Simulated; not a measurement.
**OH on a two-dimensional sheet of AlN of the honeycomb type: a line through a two-coordinate scan**

Aim: follow the energy of OH on a two-dimensional sheet of AlN of the honeycomb type (8 atoms of substrate and one adsorbate in a 2 × 2 cell) along one coordinate, tilt of the O9-H10 axis from the surface normal, with the other held at height of O9 above the plane of Al1 = 1.78 Å.

Computed with an electronic-structure code (DFT PBE+D3(BJ), scalar-relativistic, plane waves, PAW, unless a step's input says otherwise).

12 further runs of the same task are left out: 12 set aside as unsound or not needed. Runs told in other sessions of the task aren't counted.

### Step 1. The structure to begin with

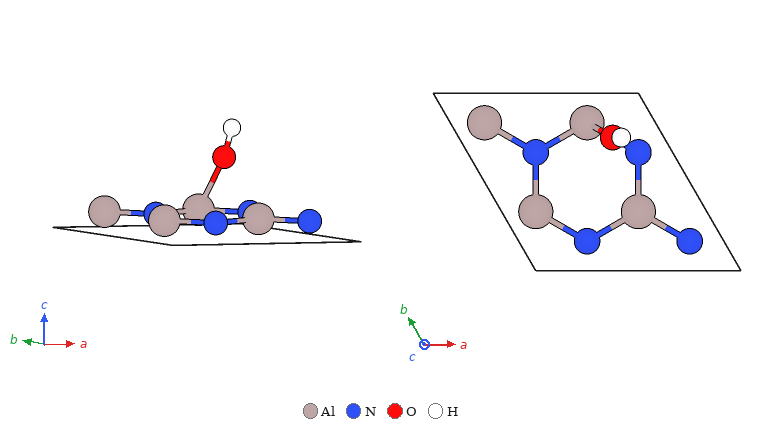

Start, viewed from the side (left, normal up) and from above (right); aluminium light grey, nitrogen blue, oxygen red, hydrogen white; 1×1 surface cells, with atoms on the cell's edges repeated; the outline under the slab is one cell, and the vacuum is left out.

Coordinates:

```cif
data_structure
_symmetry_space_group_name_H-M 'P1'
_symmetry_Int_Tables_number 1
_cell_length_a 6.2422
_cell_length_b 6.2422
_cell_length_c 18.0000
_cell_angle_alpha 90.000
_cell_angle_beta 90.000
_cell_angle_gamma 120.000
_cell_volume 607.40
loop_
_atom_site_label
_atom_site_type_symbol
_atom_site_symmetry_multiplicity
_atom_site_Wyckoff_symbol
_atom_site_fract_x
_atom_site_fract_y
_atom_site_fract_z
_atom_site_occupancy
Al1 Al 1 a 0.16667 0.33333 0.22222 1
Al2 Al 1 a 0.16667 0.83333 0.22222 1
Al3 Al 1 a 0.66667 0.33333 0.22222 1
Al4 Al 1 a 0.66667 0.83333 0.22222 1
N1 N 1 a 0.33333 0.16667 0.22222 1
N2 N 1 a 0.33333 0.66667 0.22222 1
N3 N 1 a 0.83333 0.16667 0.22222 1
N4 N 1 a 0.83333 0.66667 0.22222 1
O1 O 1 a 0.75000 0.75000 0.32111 1
H1 H 1 a 0.79146 0.75000 0.37477 1
```

This is the geometry of the first run shown, built on a cell relaxed beforehand with the same method.

### Step 2. Plan of the line

Atoms count from 1 in the order of the input.

OH stands on one site of a rigid substrate while its tilt and height are varied at a fixed bond length.

The axes are (1) tilt of the O9-H10 axis from the surface normal: 7 values from 0 to 90 °; (2) height of O9 above the plane of Al1: 6 values from 1.34 to 2.89 Å.

Nothing else is relaxed. Points are written as (first, second).

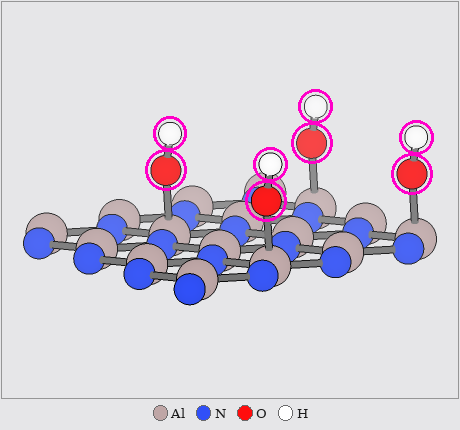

The geometry at (15°, 1.78 Å). Rings mark the moved atoms.

### Step 3. Point (15°, 1.78 Å)

A dipole layer in the vacuum cancels the field that periodic copies would set up if the slab's two faces differ.

Input file input.yaml:

```yaml
crystal:
  lattice:
    - [6.242170092, 0.0, 0.0]
    - [-3.121085046, 5.4058778744, 0.0]
    - [0.0, 0.0, 18.0]
  atoms:
    - { symbol: Al, position: [0.1666666667, 0.3333333333, 0.2222222222] }
    - { symbol: Al, position: [0.1666666667, 0.8333333333, 0.2222222222] }
    - { symbol: Al, position: [0.6666666667, 0.3333333333, 0.2222222222] }
    - { symbol: Al, position: [0.6666666667, 0.8333333333, 0.2222222222] }
    - { symbol: "N", position: [0.3333333333, 0.1666666667, 0.2222222222] }
    - { symbol: "N", position: [0.3333333333, 0.6666666667, 0.2222222222] }
    - { symbol: "N", position: [0.8333333333, 0.1666666667, 0.2222222222] }
    - { symbol: "N", position: [0.8333333333, 0.6666666667, 0.2222222222] }
    - { symbol: O, position: [0.75, 0.75, 0.3211111111], spin: 1.0 }
    - { symbol: H, position: [0.7914629914, 0.75, 0.374773657] }
basis:
  ecutwfc: 420
kpoints:
  mp_grid: { grid: [6, 6, 1] }
hamiltonian:
  xc: pbe
  pseudopotentials: { kind: paw, paw: { folder: soft_1 } }
  dispersion: d3bj
scf:
  occupations: { method: gaussian, width: 0.05 }
output:
  forces: true
  eigenvalues: true
  populations: true
magnetization:
  spin_polarized: true
efield:
  axis: 3
  dipole_correction: true
  ramp_width: 0.04
```

Launch:

```bash
dft run input.yaml --threads 1 --pin off --max-ram 3072MiB --backend cpu --events-out ev --progress --plain --runs-dir out
```

Output:

```text
Warning: RAYON_NUM_THREADS=1 ignored (pool sized by the plan → 1); use --threads N
Engine: dft, aarch64-unknown-linux-gnu
Pseudopotentials: kind: paw
Pseudopotential: Al, paw, valence charge 3, recommended cutoff 420 eV (normal), <dir>
Pseudopotential: N, paw, valence charge 5, recommended cutoff 420 eV (normal), <dir>
Pseudopotential: O, paw, valence charge 6, recommended cutoff 420 eV (normal), <dir>
Pseudopotential: H, paw, valence charge 1, recommended cutoff 420 eV (normal), <dir>
Functional definition: PBE
  parameter kappa = 0.804
  parameter beta = 0.06672455060314922
  exchange = pbe_x(kappa = kappa, mu = beta*pi^2/3)
  correlation = pbe_c(beta = beta)
Crystal: 10 atoms, lattice volume = 607.399 Å³
Basis set: ecut = 420 eV, 11905 PW (Γ), exchange–correlation on 90×90×250 points (8 copies of the dense FFT grid, shifted against one another)
Bands: 30, of which v1, the nominal top of the filled ones, is band 20 counted from 1 (19 counted from 0)
Symmetry: 1 space group operations
k-points: 20 of 36 (time reversal used)
Non-local potential: Al, projectors of the file, l = 0: 2, l = 1: 2, l = 2: 1
Non-local potential: N, projectors of the file, l = 0: 2, l = 1: 2, l = 2: 1
Non-local potential: O, projectors of the file, l = 0: 2, l = 1: 2, l = 2: 1
Non-local potential: H, projectors of the file, l = 0: 2, l = 1: 1
PAW form: soft (Blöchl's): semilocal exchange-correlation on the pseudo side does not see the compensation charge
PAW one-centre angular grid: Al, 110 points (default); XC on 64 Gauss nodes
PAW one-centre angular grid: N, 110 points (default); XC on 64 Gauss nodes
PAW one-centre angular grid: O, 110 points (default); XC on 64 Gauss nodes
PAW one-centre angular grid: H, 110 points (default); XC on 64 Gauss nodes
Initial density: superposition of atomic densities (neutral atoms: chi_scale 0, normalization atom)
Starting moments: Σ|m| = 1 μB on 1 of 10 sites
Initial wavefunctions: pseudopotential atomic-orbital guess
Functional: x = pbe(κ = 0.804, μ = 0.2195149727645171), c = pbe(β = 0.06672455060314922)
SCF iter   1: F=—  HF=-4290.090119 eV  |F-HF|=—  |Δ(HF+E_count)|=         —  Δρ=4.07e-2 (↑4.07e-2 ↓4.07e-2)  dr2=5.16e1  dr2_m=4.57e-1  M=1.000 μB ∫|m|=1.057 μB  β_m=0.30  ethr=3.10e-3  p=-0.000 e·Å  D=-1.56e-7 V/Å  ΔV_dip=0.00 eV  dr2_dipole=2.91e-3  V_vac-E_F(+/−)=9.98/9.98 eV  ⟨swp⟩=8.8  Hψ=7100  notcnv=0  defer=15
efield: sawtooth ramp at fractional position 0.7785 (placed from the atoms, in the widest stretch of the axis that holds none; the zero of the levels goes with the place), width 0.0400; the density the first Hamiltonian is built on has a dipole p = -0.000 e·Å; the dipole correction subtracts the counter field D = -1.56e-7 V/Å, which shifts the + side's vacuum level by +0.00 eV against the − side's; the planar-averaged density in the ramp window peaks in size at 2.0e-6 e/Å³
preconditioner: auto → Resta (q_TF=auto, 1.726 Å⁻¹)  ε∞=1.5  [insulator: Δε(μ)=0.684 eV  Ē_g=13.426 eV  σ=0.050 eV  W_gap=1.00  n_scr=50 (ndim 8)  ℏωp=9.2 eV  f_vac=0.668  D(μ)=0.00/eV (n_scr^D=0)  ε∞_Penn≈1.5  vacuum switching on, ρ_ref=1.3e-2 e/Å³]
spin=Collinear: Resta preconditioning applied to the charge; magnetization (m = ρ↑ − ρ↓) channel mixes plain (no charge-response kernel on spin).
SCF iter   2: F=—  HF=-4276.024902 eV  |F-HF|=—  |Δ(HF+E_count)|=    1.41e1  Δρ=1.65e-2 (↑1.28e-2 ↓1.65e-2)  dr2=5.01e0  dr2_m=3.17e-1  M=1.000 μB ∫|m|=1.061 μB  β_m=0.30  ethr=3.10e-3  p=0.041 e·Å  D=1.21e-2 V/Å  ΔV_dip=-0.22 eV  dr2_dipole=5.32e-3  V_vac-E_F(+/−)=6.54/6.76 eV  ⟨swp⟩=3.8  Hψ=3585  notcnv=0  defer=112  κ⁻¹=1.0e0(r=1)
SCF iter   3: F=—  HF=-4274.918870 eV  |F-HF|=—  |Δ(HF+E_count)|=    1.11e0  Δρ=9.83e-3 (↑9.78e-3 ↓9.83e-3)  dr2=1.01e0  dr2_m=1.30e-1  M=1.000 μB ∫|m|=1.059 μB  β_m=0.30  ethr=3.10e-3  p=-0.008 e·Å  D=-2.34e-3 V/Å  ΔV_dip=0.04 eV  dr2_dipole=2.85e-3  V_vac-E_F(+/−)=5.20/5.16 eV  ⟨swp⟩=3.5  Hψ=2887  notcnv=0  defer=106  κ⁻¹=3.3e-2(r=2)
SCF iter   4: F=—  HF=-4274.779220 eV  |F-HF|=—  |Δ(HF+E_count)|=   1.40e-1  Δρ=7.32e-3 (↑5.70e-3 ↓7.32e-3)  dr2=3.88e-1  dr2_m=9.86e-2  M=1.000 μB ∫|m|=1.061 μB  β_m=0.30  ethr=2.60e-3  p=0.030 e·Å  D=9.02e-3 V/Å  ΔV_dip=-0.16 eV  dr2_dipole=1.13e-3  V_vac-E_F(+/−)=4.77/4.93 eV  ⟨swp⟩=3.0  Hψ=1443  notcnv=0  defer=108  κ⁻¹=9.4e-3(r=3)
SCF iter   5: F=—  HF=-4274.728626 eV  |F-HF|=—  |Δ(HF+E_count)|=   5.06e-2  Δρ=3.15e-3 (↑3.15e-3 ↓3.08e-3)  dr2=1.20e-2  dr2_m=5.11e-2  M=1.000 μB ∫|m|=1.062 μB  β_m=0.30  ethr=9.94e-4  p=0.019 e·Å  D=5.60e-3 V/Å  ΔV_dip=-0.10 eV  dr2_dipole=1.03e-4  V_vac-E_F(+/−)=4.35/4.45 eV  ⟨swp⟩=5.5  Hψ=2761  notcnv=0  defer=110  κ⁻¹=4.4e-4(r=4)
SCF iter   6: F=—  HF=-4274.745762 eV  |F-HF|=—  |Δ(HF+E_count)|=   1.71e-2  Δρ=2.38e-3 (↑2.38e-3 ↓2.30e-3)  dr2=2.22e-3  dr2_m=2.98e-2  M=1.000 μB ∫|m|=1.062 μB  β_m=1.20  ethr=3.07e-5  p=0.012 e·Å  D=3.45e-3 V/Å  ΔV_dip=-0.06 eV  dr2_dipole=7.67e-6  V_vac-E_F(+/−)=4.29/4.36 eV  ⟨swp⟩=3.1  Hψ=2151  notcnv=0  defer=106
Mixer restart at iter 6: flushing history
spin-set hold released at iteration 6 (site moments contracting): the magnetisation degrees of freedom join the quasi-Newton model from the next iteration; the mixer history was flushed
SCF iter   7: F=—  HF=-4274.761960 eV  |F-HF|=—  |Δ(HF+E_count)|=   1.62e-2  Δρ=7.07e-4 (↑2.85e-4 ↓7.07e-4)  dr2=5.00e-3  dr2_m=6.07e-4  M=1.000 μB ∫|m|=1.071 μB  β_m=0.32  ethr=5.70e-6  p=0.010 e·Å  D=2.95e-3 V/Å  ΔV_dip=-0.05 eV  dr2_dipole=2.01e-4  V_vac-E_F(+/−)=4.30/4.35 eV  ⟨swp⟩=3.1  Hψ=2456  notcnv=0  defer=106
density mixer auto → msr1: gapped (density of states about μ 0.23 of a free-electron gas's, 50 screened modes)
SCF iter   8: F=—  HF=-4274.764192 eV  |F-HF|=—  |Δ(HF+E_count)|=   2.23e-3  Δρ=3.41e-4 (↑3.41e-4 ↓2.43e-4)  dr2=1.01e-3  dr2_m=1.37e-4  M=1.000 μB ∫|m|=1.070 μB  β_m=0.39  ethr=5.70e-6  p=0.001 e·Å  D=4.10e-4 V/Å  ΔV_dip=-0.01 eV  dr2_dipole=5.50e-6  V_vac-E_F(+/−)=4.32/4.33 eV  ⟨swp⟩=2.0  Hψ=1878  notcnv=0  defer=106
SCF iter   9: F=—  HF=-4274.765723 eV  |F-HF|=—  |Δ(HF+E_count)|=   1.53e-3  Δρ=2.60e-4 (↑1.32e-4 ↓2.60e-4)  dr2=5.36e-4  dr2_m=1.11e-4  M=1.000 μB ∫|m|=1.070 μB  β_m=0.52  ethr=2.58e-6  p=0.003 e·Å  D=7.69e-4 V/Å  ΔV_dip=-0.01 eV  dr2_dipole=1.26e-5  V_vac-E_F(+/−)=4.32/4.34 eV  ⟨swp⟩=2.5  Hψ=1861  notcnv=0  defer=106
SCF iter  10: F=—  HF=-4274.766938 eV  |F-HF|=—  |Δ(HF+E_count)|=   1.21e-3  Δρ=5.85e-5 (↑5.85e-5 ↓4.56e-5)  dr2=8.23e-6  dr2_m=1.33e-5  M=1.000 μB ∫|m|=1.068 μB  β_m=0.63  ethr=1.37e-6  p=0.000 e·Å  D=1.14e-4 V/Å  ΔV_dip=-0.00 eV  dr2_dipole=2.20e-7  V_vac-E_F(+/−)=4.33/4.33 eV  ⟨swp⟩=2.3  Hψ=1991  notcnv=0  defer=106
SCF iter  11: F=—  HF=-4274.766843 eV  |F-HF|=—  |Δ(HF+E_count)|=   9.49e-5  Δρ=3.51e-5 (↑1.99e-5 ↓3.51e-5)  dr2=7.58e-6  dr2_m=2.82e-6  M=1.000 μB ∫|m|=1.068 μB  β_m=0.63  ethr=2.11e-8  p=-0.000 e·Å  D=-1.37e-4 V/Å  ΔV_dip=0.00 eV  dr2_dipole=9.39e-8  V_vac-E_F(+/−)=4.33/4.33 eV  ⟨swp⟩=3.0  Hψ=2433  notcnv=0  defer=106
SCF iter  12: F=—  HF=-4274.766844 eV  |F-HF|=—  |Δ(HF+E_count)|=   7.38e-7  Δρ=1.20e-5 (↑1.20e-5 ↓1.12e-5)  dr2=1.77e-6  dr2_m=3.90e-7  M=1.000 μB ∫|m|=1.068 μB  β_m=0.60  ethr=1.94e-8  p=-0.000 e·Å  D=-8.51e-5 V/Å  ΔV_dip=0.00 eV  dr2_dipole=1.80e-9  V_vac-E_F(+/−)=4.33/4.33 eV  ⟨swp⟩=2.0  Hψ=1865  notcnv=0  defer=106
SCF iter  13: F=—  HF=-4274.766844 eV  |F-HF|=—  |Δ(HF+E_count)|=   2.37e-8  Δρ=4.01e-6 (↑4.01e-6 ↓3.94e-6)  dr2=1.98e-7  dr2_m=5.95e-8  M=1.000 μB ∫|m|=1.068 μB  β_m=0.57  ethr=4.54e-9  p=-0.000 e·Å  D=-5.06e-5 V/Å  ΔV_dip=0.00 eV  dr2_dipole=1.31e-8  V_vac-E_F(+/−)=4.33/4.33 eV  ⟨swp⟩=2.0  Hψ=1854  notcnv=0  defer=106
iter 14 did not close the SCF: its close was put off for a magnetic moment that had not settled (scf_convergence_deferred on its scf_iter line)
SCF iter  14: F=-4274.766844 eV  HF=-4274.766844 eV  |F-HF|=2.56e-9  |Δ(HF+E_count)|=   4.79e-9  Δρ=1.37e-6 (↑1.26e-6 ↓1.37e-6)  dr2=6.63e-9  dr2_m=8.32e-9  M=1.000 μB ∫|m|=1.068 μB  β_m=0.67  ethr=2.56e-10  p=-0.000 e·Å  D=-7.47e-5 V/Å  ΔV_dip=0.00 eV  dr2_dipole=2.95e-11  V_vac-E_F(+/−)=4.33/4.33 eV  ⟨swp⟩=19.8  Hψ=8433  notcnv=0
SCF iter  15: F=-4274.766844 eV  HF=-4274.766844 eV  |F-HF|=1.02e-8  |Δ(HF+E_count)|=   9.85e-9  Δρ=8.05e-7 (↑8.05e-7 ↓6.65e-7)  dr2=1.22e-8  dr2_m=7.33e-10  M=1.000 μB ∫|m|=1.068 μB  ethr=1.70e-11  p=-0.000 e·Å  D=-7.76e-5 V/Å  ΔV_dip=0.00 eV  dr2_dipole=1.10e-10  V_vac-E_F(+/−)=4.33/4.33 eV  ⟨swp⟩=2.9  Hψ=4280  notcnv=0
SCF 1 converged in 15 iterations: F = -4274.766844 eV  dr2 = 1.22e-8
SCF converged after 15 iterations
Magnetization: 1.0000 μB (20.0000 up, 19.0000 down)
Absolute magnetization: 1.0690 μB (∫|ρ↑−ρ↓|, with the PAW one-centre terms)
Spin contamination: 0.0031 ħ² per cell (⟨S²⟩ above its minimum at these occupations)
Per-site moments (μB) at R_I (Å): [(0.00025754879172818754, 0.7433082074342695), (0.0008436854581763462, 0.7433082074342697), (0.0010422696077111912, 0.7433082074342697), (-0.00021615627402333818, 0.74330820743427), (0.004931950467842759, 0.7433082074342695), (0.017293327334239977, 0.7433082074342697), (0.01620079305732122, 0.7433082074342697), (0.33301733149647245, 0.74330820743427), (0.15951893412841284, 0.41249999993668995), (0.00871999843833844, 0.41249999993668995)]
Free energy (F): -4274.766844 eV
Harris-Foulkes:  -4274.766844 eV  (|F-HF|=1.02e-8)
Internal energy: -4274.766844 eV  (E = F + TS)
E sigma→0 (E₀):  -4274.766844 eV
Fermi energy:    -2.516535 eV
Dipole field:    D = -0.000070 V/Å  (p = -0.000233 e·Å, saw-weighted, corrected)
Work function:   Φ+ = 4.3309 eV   Φ− = 4.3297 eV
Levels:          The Fermi level and band energies are counted from a zero that moves with the ramp; work functions are not
--- Per-component energies (eV) ---
  E_band       = -338.660516
  E_kinetic    = 795.061338
  E_local      = -10238.892185  (includes V_loc(G=0)·N_el)
  E_nonlocal   = 234.718677
  E_hartree    = 4765.560765
  E_xc         = -469.189265
  E_vxc        = -520.163766  (∫ρ·V_xc dr)
  E_paw        = -2554.867609  (= ΣΔE_a)
  E_vpaw       = -140.507066  (= ΣTr[D̂ρ^β])
  E_aug_tail   = 0.003297  (compensation charges beyond the density's cutoff)
  E_efield     = 0.000000  (sawtooth field / dipole correction)
  E_vefield    = -0.002790  (∫n·V_field dr)
  E_ewald      = 3193.702222
  E_disp       = -0.864084  (pairwise vdW)
  E_smearing   = -0.000000  (= −TS)
  E_closure    = 0.000000  (closes the sum)
  Σ components = -4274.766844   (vs F -4274.766844, Δ=0.00e0)
--- Forces (eV/Å), atoms counted from 1 ---
  atom   1  Al    -0.14522017     0.07143296     0.10478953
  atom   2  Al     0.87742637     0.39665973     0.11132482
  atom   3  Al     0.11018371    -0.96422485     0.17534652
  atom   4  Al    -0.58377763     0.42179391     2.29357261
  atom   5  N      0.00656739    -0.00956850    -0.12778044
  atom   6  N     -0.47248048    -0.09143205    -0.52687386
  atom   7  N     -0.17414426     0.50528439    -0.55854669
  atom   8  N      1.40824276    -0.75274489    -2.43270483
  atom   9  O     -0.99668811     0.41708839     2.17768618
  atom  10  H     -0.03012842     0.00571986    -1.21687099
  max |Σ_I F_I| component: 5.72e-5 eV/Å
--- Band table (eV; the first three rows and the last of 40) ---
  k-point 0 ↑: bands = ["-21.5709", "-17.4759", "-16.3270", "-15.6884", "-15.5954", "-10.0697", "-8.6400", "-8.1698", "-7.9040", "-6.2124", "-5.3655", "-5.3420", "-5.0166", "-4.8592", "-4.5193", "-4.2222", "-4.1734", "-3.6341", "-3.4787", "-3.0288", "-0.3699", "1.1883", "1.6832", "1.9954", "2.0662", "2.2120", "2.5983", "2.7133", "2.7892", "2.9505"]
  k-point 1 ↑: bands = ["-21.5704", "-17.4287", "-16.3480", "-15.7249", "-15.6402", "-10.0322", "-8.4581", "-8.0117", "-7.7971", "-6.2380", "-5.5844", "-5.3538", "-5.0844", "-4.9209", "-4.5878", "-4.4620", "-4.2650", "-3.7291", "-3.5008", "-3.0486", "-0.1207", "1.3017", "1.8309", "2.1041", "2.1472", "2.3136", "2.6029", "2.8176", "3.0091", "3.0793"]
  k-point 2 ↑: bands = ["-21.5693", "-17.3167", "-16.4089", "-15.8492", "-15.6738", "-9.9610", "-8.0080", "-7.6790", "-7.4080", "-6.3341", "-6.0949", "-5.6435", "-5.3254", "-5.1139", "-4.9072", "-4.4125", "-4.3897", "-3.9464", "-3.5502", "-3.0823", "0.4607", "1.6121", "1.8856", "2.2091", "2.3394", "2.4572", "2.6292", "3.1451", "3.3790", "3.4413"]
  k-point 19 ↓: bands = ["-20.9820", "-16.7689", "-16.3457", "-15.9342", "-15.5941", "-9.4747", "-7.9254", "-7.4054", "-6.4563", "-6.3627", "-6.0779", "-5.9735", "-5.5161", "-4.9941", "-4.4515", "-4.3775", "-4.2496", "-4.1266", "-3.2961", "-2.0043", "1.2350", "1.3201", "2.0880", "2.3097", "2.5484", "2.7642", "3.0133", "3.1376", "3.4295", "3.5869"]
--- Löwdin populations: 10 sites ---
  site symbol       q [e]    m [muB]
     0     Al      1.8264     0.0019
     1     Al      1.8164     0.0043
     2     Al      1.8153     0.0067
     3     Al      1.8013    -0.0036
     4      N      6.0814     0.0091
     5      N      6.0743     0.0275
     6      N      6.0744     0.0261
     7      N      5.8790     0.4989
     8      O      6.6428     0.4048
     9      H      0.6018     0.0124
  spilling = 0.009920 (of n_electrons = 39.000000)
```

Run time: 1.9 min. Hardware: 1 thread of Arm Neoverse V2, shared host; peak memory 1 GiB.

Read from this run: gap on the mesh 1.02 eV; ionisation potential 4.84 eV; electron affinity 3.82 eV.

### Step 4. Grid point (30°, 1.78 Å)

input.yaml, as its differences from that of step 3:

```diff
@@ -15,3 +15,3 @@
     - { symbol: O, position: [0.75, 0.75, 0.3211111111], spin: 1.0 }
-    - { symbol: H, position: [0.7914629914, 0.75, 0.374773657] }
+    - { symbol: H, position: [0.8301003485, 0.75, 0.3692236335] }
 basis:
```

Launch:

```bash
dft run input.yaml --threads 1 --pin off --max-ram 3072MiB --backend cpu --events-out ev --progress --plain --runs-dir out
```

Output, cut to the lines that bear on the results:

```text
[...]
SCF converged after 15 iterations
Magnetization: 1.0000 μB (20.0000 up, 19.0000 down)
Absolute magnetization: 1.0724 μB (∫|ρ↑−ρ↓|, with the PAW one-centre terms)
Spin contamination: 0.0031 ħ² per cell (⟨S²⟩ above its minimum at these occupations)
[...]
Free energy (F): -4274.835391 eV
[...]
E sigma→0 (E₀):  -4274.835391 eV
Fermi energy:    -2.327704 eV
[...]
--- Löwdin populations: 10 sites ---
  site symbol       q [e]    m [muB]
     0     Al      1.8277     0.0013
     1     Al      1.8220     0.0091
     2     Al      1.8179     0.0119
     3     Al      1.7993    -0.0035
     4      N      6.0816     0.0081
     5      N      6.0768     0.0210
     6      N      6.0766     0.0207
     7      N      5.8896     0.4745
     8      O      6.6246     0.4448
     9      H      0.5989     0.0014
  spilling = 0.009873 (of n_electrons = 39.000000)
```

Run time: 1.9 min. Hardware: 1 thread of Arm Neoverse V2, shared host; peak memory 1 GiB.

This gives gap on the mesh 1.10 eV; ionisation potential 4.72 eV (top face), 4.69 eV (bottom face); electron affinity 3.62 eV (top face), 3.59 eV (bottom face); dipole along +c -0.005 e·Å per cell.

[end of part 1 of 3]
